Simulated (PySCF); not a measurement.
# C6H9 radical: open-shell or spin-flip excitations

Wanted: open-shell or spin-flip excitations for C6H9 radical (`C=C(C)[C]1CC1`).

Programs: PySCF 2.14.0, with routines of our own; each step states its level. All values are computed. Atoms count from 0.

## 1. The system as given

15 atoms, charge 0, multiplicity 2; geometry from: GFN2-xTB.

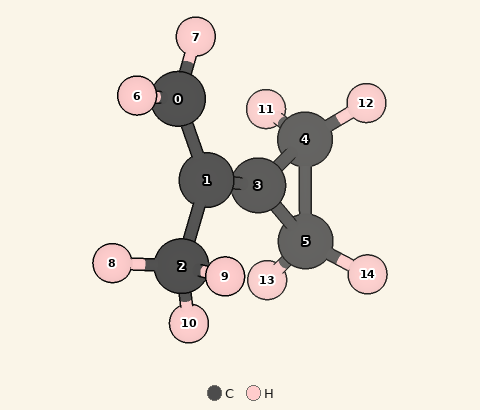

The starting geometry (carbon dark grey, hydrogen pink).

## 2. Open-shell or spin-flip excitations: unrestricted TDA PBE0/def2-SVPD

The job: settings as JSON, then the geometry in Å.

```
{"job": {"kind": "uabs", "xc": "PBE0", "basis": "def2-SVPD", "nstates": 10, "tda": true}, "charge": 0, "multiplicity": 2}
C     -1.650985     1.099664     0.289579
C     -0.812384     0.044676     0.006120
C     -1.394697    -1.303679    -0.336911
C      0.545695     0.175962     0.038692
C      1.711555     1.021992     0.266656
C      1.857227    -0.436861    -0.134747
H     -2.718512     0.984308     0.257521
H     -1.258322     2.065699     0.548533
H     -2.268127    -1.190991    -0.974763
H     -1.704460    -1.816651     0.573082
H     -0.658651    -1.921230    -0.844837
H      1.959805     1.784516    -0.461503
H      1.966521     1.307978     1.280003
H      2.207262    -0.663876    -1.134915
H      2.213658    -1.143518     0.605578
```

With the program's defaults for keys left out, this is: unrestricted TDA PBE0/def2-SVPD, vertical, gas phase, core orbitals frozen in the response.

Run with:

```
> OMP_NUM_THREADS=1 python excited_run.py task.json out
```

This one command runs all jobs of the session in turn.

What it wrote:

```text
coarse grid: 12096 points
cycle   1  E = -233.4338633967  dE =  7.535e-01  |g| = 2.422e-01  |ddm| = 4.976e+00
cycle   2  E = -233.4399391531  dE = -6.076e-03  |g| = 2.398e-01  |ddm| = 1.303e+00
cycle   3  E = -233.4722081973  dE = -3.227e-02  |g| = 2.220e-02  |ddm| = 5.533e-01
cycle   4  E = -233.4726607037  dE = -4.525e-04  |g| = 1.990e-02  |ddm| = 1.087e-01
cycle   5  E = -233.4729348554  dE = -2.742e-04  |g| = 7.328e-03  |ddm| = 6.187e-02
cycle   6  E = -233.4730113994  dE = -7.654e-05  |g| = 3.284e-03  |ddm| = 3.575e-02
cycle   7  E = -233.4730232804  dE = -1.188e-05  |g| = 2.140e-03  |ddm| = 1.824e-02
cycle   8  E = -233.4730260734  dE = -2.793e-06  |g| = 2.591e-04  |ddm| = 6.030e-03
final grid: 115600 points
cycle   9  E = -233.5085109610  dE = -3.319e-05  |g| = 4.967e-03  |ddm| = 1.035e-01
cycle  10  E = -233.5085092003  dE =  1.761e-06  |g| = 5.305e-03  |ddm| = 2.622e-02
cycle  11  E = -233.5085246359  dE = -1.544e-05  |g| = 5.332e-04  |ddm| = 1.278e-02
cycle  12  E = -233.5085247761  dE = -1.402e-07  |g| = 1.311e-04  |ddm| = 1.340e-03
cycle  13  E = -233.5085247851  dE = -8.988e-09  |g| = 3.938e-05  |ddm| = 3.856e-04
cycle  14  E = -233.5085247858  dE = -7.415e-10  |g| = 1.890e-05  |ddm| = 1.262e-04
converged SCF energy = -233.5085247858

Static polarisability (au): isotropic 74.373, principal 52.536 72.863 97.720

<S^2> of the reference = 0.7859 (exact 0.7500)

Excitations
state   eV       nm        f      <S^2>   main configurations
  1   3.8398    322.9   0.00571   0.759   Hb->Lb 0.65, Ha->L+1a 0.32
  2   4.6504    266.6   0.00003   0.827   H-1b->Lb 0.97
  3   5.0655    244.8   0.00893   0.799   Ha->La 0.95
  4   5.3734    230.7   0.00013   0.813   H-2b->Lb 0.97
  5   5.6457    219.6   0.00154   0.802   Ha->L+3a 0.94
  6   5.7123    217.0   0.23665   0.808   Ha->L+2a 0.48, Ha->L+1a 0.33, Hb->Lb 0.14
  7   5.7421    215.9   0.27277   0.810   Ha->L+2a 0.48, Ha->L+1a 0.31, Hb->Lb 0.15
  8   6.5262    190.0   0.00025   0.827   H-3b->Lb 0.86
  9   6.5793    188.4   0.00611   0.826   Ha->L+4a 0.78, Ha->L+5a 0.14
 10   6.6744    185.8   0.01630   2.600   Hb->L+3b 0.40, H-1a->L+1a 0.37, Hb->L+4b 0.10
```

It took 61 s on 1 thread of Intel Xeon Platinum 8259CL at 2.50GHz, shared host; peak memory 0.64 GiB.

From this job:

```tsv
quantity	value
⟨S²⟩	0.786
```

Löwdin spin populations:

C0 0.46; C1 -0.03; C2 -0.01; C3 0.40; C4 0.03; C5 0.03; H6 0.03; H7 0.03; H8 0.00; H9 -0.01; H10 0.00; H11 0.01; H12 0.01; H13 0.02; H14 0.02

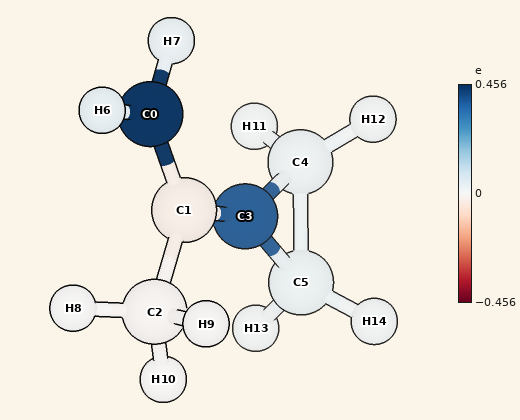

Löwdin spin populations, as colours on the atoms.

With diffuse functions Löwdin's scheme smears the spin, so small populations can have the wrong sign.

Orbitals, density, ELF and potential are computed afterwards from the orbital file.

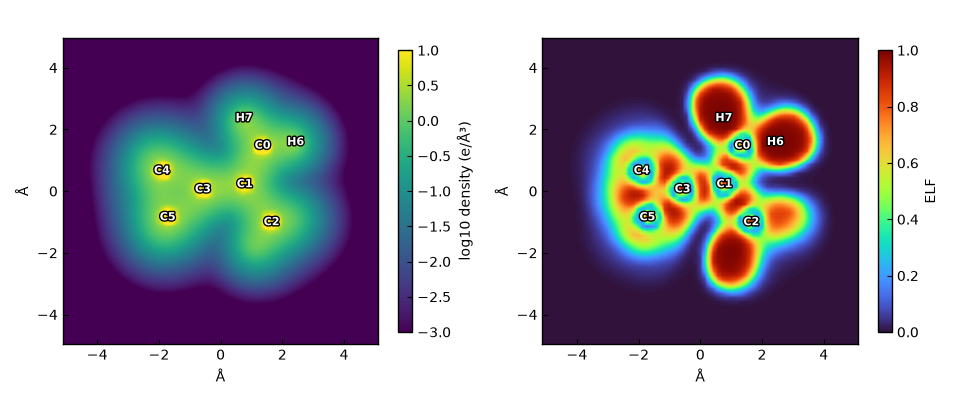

Density (left) and ELF (right) in a plane through or near 8 of the atoms.

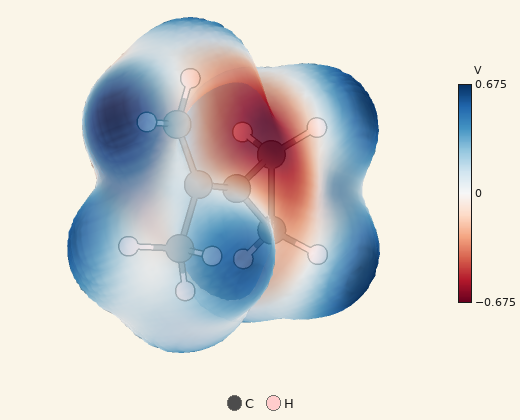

The potential that a unit positive charge feels on the 0.002 e/bohr³ surface, from -0.66 V near C0 to 0.68 V near H13.

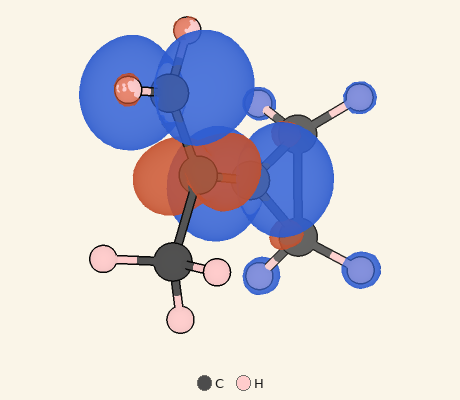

Spin density at ±0.03 e/Å³ (alpha excess blue, beta excess red).

## 3. Open-shell or spin-flip excitations: unrestricted TDA PBE0/def2-SVPD

Settings changed since step 2:

```diff
@@ -1,4 +1,4 @@
-{"job": {"kind": "uabs", "xc": "PBE0", "basis": "def2-SVPD", "nstates": 10, "tda": true}, "charge": 0, "multiplicity": 2}
+{"job": {"kind": "uabs", "xc": "PBE0", "basis": "def2-SVPD", "nstates": 25, "tda": true, "scf": {"max_cycle": 95}}, "charge": 0, "multiplicity": 2}
 C     -1.650985     1.099664     0.289579
-C     -0.812384     0.044676     0.006120
+C     -1.231684     0.572170     0.147850
 C     -1.394697    -1.303679    -0.336911
```

Method: unrestricted TDA PBE0/def2-SVPD, vertical, gas phase, core orbitals frozen in the response.

What it wrote:

```text
final grid: 115600 points
cycle   1  E = -231.0868082098  dE =  2.882e+00  |g| = 8.234e-01  |ddm| = 9.910e+01
cycle   2  E = -230.6871202375  dE =  3.997e-01  |g| = 1.181e+00  |ddm| = 4.579e+01
cycle   3  E = -231.3694573233  dE = -6.823e-01  |g| = 1.855e-01  |ddm| = 2.714e+01
cycle   4  E = -231.3791095293  dE = -9.652e-03  |g| = 1.389e-01  |ddm| = 2.375e+00
cycle   5  E = -231.3909650492  dE = -1.186e-02  |g| = 2.702e-02  |ddm| = 1.139e+00
cycle   6  E = -231.3913463412  dE = -3.813e-04  |g| = 6.121e-03  |ddm| = 3.890e-01
cycle   7  E = -231.3913937921  dE = -4.745e-05  |g| = 3.182e-03  |ddm| = 9.415e-02
cycle   8  E = -231.3914233624  dE = -2.957e-05  |g| = 1.731e-03  |ddm| = 7.862e-02
cycle   9  E = -231.3914367701  dE = -1.341e-05  |g| = 1.112e-03  |ddm| = 6.184e-02
cycle  10  E = -231.3914420155  dE = -5.245e-06  |g| = 6.780e-04  |ddm| = 3.614e-02
cycle  11  E = -231.3914439547  dE = -1.939e-06  |g| = 4.325e-04  |ddm| = 2.630e-02
cycle  12  E = -231.3914450628  dE = -1.108e-06  |g| = 1.403e-04  |ddm| = 2.904e-02
cycle  13  E = -231.3914451751  dE = -1.124e-07  |g| = 6.864e-05  |ddm| = 9.587e-03
cycle  14  E = -231.3914451849  dE = -9.735e-09  |g| = 3.922e-05  |ddm| = 3.476e-03
cycle  15  E = -231.3914451859  dE = -1.016e-09  |g| = 2.192e-05  |ddm| = 6.793e-04
cycle  16  E = -231.3914451863  dE = -3.623e-10  |g| = 1.011e-05  |ddm| = 3.287e-04
converged SCF energy = -231.3914451863

Static polarisability (au): isotropic 82.578, principal 50.633 91.498 105.601

<S^2> of the reference = 0.7729 (exact 0.7500)

Excitations
state   eV       nm        f      <S^2>   main configurations
  1   2.7134    456.9   0.00127   2.695   Hb->L+1b 0.49, H-1a->La 0.44
  2   2.7686    447.8   0.00008   0.810   Hb->Lb 0.91
  3   3.7165    333.6   0.00086   0.769   Ha->La 0.93
  4   4.6190    268.4   0.01459   2.690   H-1a->L+2a 0.27, Hb->L+5b 0.14, Hb->L+4b 0.11, Hb->L+2b 0.10
  5   4.9651    249.7   0.07349   1.951   Hb->L+2b 0.73
  6   5.0808    244.0   0.00050   0.784   Ha->L+1a 0.46, Ha->L+2a 0.35
  7   5.1075    242.7   0.32129   1.335   H-1a->La 0.29, Hb->L+1b 0.25, H-1a->L+1a 0.18, Hb->L+4b 0.12
  8   5.1362    241.4   0.00017   0.786   H-1b->Lb 0.89
  9   5.2789    234.9   0.00349   0.784   Ha->L+1a 0.37, Ha->L+2a 0.35, Ha->L+4a 0.17
 10   5.2934    234.2   0.12995   1.051   H-1a->L+1a 0.70, Hb->L+2b 0.10
 11   5.6096    221.0   0.01785   1.993   Hb->L+3b 0.81
 12   5.6672    218.8   0.00130   0.789   Ha->L+3a 0.91
 13   5.7142    217.0   0.15013   1.211   Hb->L+4b 0.41, H-1a->L+2a 0.33, H-1a->L+3a 0.11
 14   5.8522    211.9   0.04848   1.095   H-1a->L+3a 0.81
 15   5.9580    208.1   0.00726   0.825   Ha->L+4a 0.71, Ha->L+2a 0.23
 16   5.9767    207.4   0.00428   2.651   Hb->L+5b 0.34, H-1a->L+4a 0.22, Hb->L+4b 0.17, H-1a->L+2a 0.14
 17   6.2307    199.0   0.00005   0.808   H-2b->Lb 0.97
 18   6.3133    196.4   0.03966   0.813   H-1a->L+4a 0.52, Hb->L+5b 0.32
 19   6.5717    188.7   0.00125   2.387   Hb->L+6b 0.73, H-1a->L+5a 0.09, Hb->L+5b 0.08
 20   6.5830    188.3   0.00707   2.552   H-1b->L+1b 0.71, H-2a->La 0.20
 21   6.6997    185.1   0.04754   0.851   Ha->L+6a 0.85, Ha->L+7a 0.09
 22   6.7381    184.0   0.01339   0.790   Ha->L+5a 0.66, Ha->L+7a 0.27
 23   6.8220    181.7   0.00067   1.146   H-1a->L+5a 0.76, Hb->L+6b 0.12
 24   6.8901    179.9   0.00126   2.478   Hb->L+7b 0.52, Hb->L+9b 0.13, H-1a->L+7a 0.10, Hb->L+8b 0.09
 25   6.9510    178.4   0.00310   0.898   Ha->L+7a 0.53, Ha->L+5a 0.28
```

Run time: 82 s. Hardware: 1 thread of Intel Xeon Platinum 8259CL at 2.50GHz, shared host; peak memory 0.7 GiB.

The run ended normally, but its values are not to be used for the molecule: one atom of the first bond was moved so that the bond is 0.5 times as long.

## 4. Open-shell or spin-flip excitations: unrestricted TDA PBE0/pcseg-1

Settings changed since step 3:

```diff
@@ -1,4 +1,4 @@
-{"job": {"kind": "uabs", "xc": "PBE0", "basis": "def2-SVPD", "nstates": 25, "tda": true, "scf": {"max_cycle": 95}}, "charge": 0, "multiplicity": 2}
+{"job": {"kind": "uabs", "xc": "PBE0", "basis": "pcseg-1", "nstates": 4, "tda": true}, "charge": 0, "multiplicity": 2}
 C     -1.650985     1.099664     0.289579
-C     -1.231684     0.572170     0.147850
+C     -0.812384     0.044676     0.006120
 C     -1.394697    -1.303679    -0.336911
```

Level: unrestricted TDA PBE0/pcseg-1, vertical, gas phase, core orbitals frozen in the response.

What it wrote:

```text
coarse grid: 12096 points
cycle   1  E = -233.5432223182  dE =  8.172e-01  |g| = 2.302e-01  |ddm| = 2.773e+00
cycle   2  E = -233.5497642726  dE = -6.542e-03  |g| = 2.245e-01  |ddm| = 5.335e-01
cycle   3  E = -233.5777392957  dE = -2.798e-02  |g| = 2.206e-02  |ddm| = 2.690e-01
cycle   4  E = -233.5781387937  dE = -3.995e-04  |g| = 2.082e-02  |ddm| = 5.461e-02
cycle   5  E = -233.5784280805  dE = -2.893e-04  |g| = 6.812e-03  |ddm| = 3.112e-02
cycle   6  E = -233.5784977439  dE = -6.966e-05  |g| = 2.809e-03  |ddm| = 1.747e-02
cycle   7  E = -233.5785069022  dE = -9.158e-06  |g| = 1.915e-03  |ddm| = 8.590e-03
final grid: 115600 points
cycle   8  E = -233.6148628425  dE = -3.003e-05  |g| = 5.401e-03  |ddm| = 2.526e-02
cycle   9  E = -233.6148604021  dE =  2.440e-06  |g| = 5.954e-03  |ddm| = 1.037e-02
cycle  10  E = -233.6148782307  dE = -1.783e-05  |g| = 5.812e-04  |ddm| = 5.432e-03
cycle  11  E = -233.6148784090  dE = -1.783e-07  |g| = 1.340e-04  |ddm| = 9.458e-04
cycle  12  E = -233.6148784243  dE = -1.531e-08  |g| = 6.433e-05  |ddm| = 2.600e-04
cycle  13  E = -233.6148784276  dE = -3.299e-09  |g| = 3.910e-05  |ddm| = 1.310e-04
cycle  14  E = -233.6148784291  dE = -1.450e-09  |g| = 9.421e-06  |ddm| = 7.913e-05
cycle  15  E = -233.6148784292  dE = -1.066e-10  |g| = 3.161e-06  |ddm| = 2.691e-05
converged SCF energy = -233.6148784292

Static polarisability (au): isotropic 66.418, principal 41.815 66.554 90.886

<S^2> of the reference = 0.7842 (exact 0.7500)

Excitations
state   eV       nm        f      <S^2>   main configurations
  1   3.8488    322.1   0.00528   0.758   Hb->Lb 0.65, Ha->La 0.33
  2   4.6758    265.2   0.00000   0.825   H-1b->Lb 0.97
  3   5.3871    230.2   0.00012   0.810   H-2b->Lb 0.97
  4   5.8289    212.7   0.52218   0.804   Ha->La 0.63, Hb->Lb 0.30
```

Run time: 35 s. Hardware: 1 thread of Intel Xeon Platinum 8259CL at 2.50GHz, shared host; peak memory 0.57 GiB.

From this job:

```tsv
quantity	value
⟨S²⟩	0.784
```

## 5. Outcome

```
                                                                                       quantity                               value
lowest and brightest state of nearly pure spin, of 10 (step 2, unrestricted TDA PBE0/def2-SVPD)         3.84 eV; 5.74 eV, f = 0.273
                                                          surface potential, least and greatest                  -0.66 V and 0.68 V
   lowest and brightest state of nearly pure spin, of 4 (step 4, unrestricted TDA PBE0/pcseg-1)         3.85 eV; 5.83 eV, f = 0.522
                                                                                           runs  0 failed, 1 ended on unsound input
```

In words: States whose ⟨S²⟩ lies well above the reference's are mixtures of spin states, an artefact of the unrestricted response, and are left out of the summary. The lowest state of nearly pure spin runs from 3.84 to 3.85 eV over the runs.
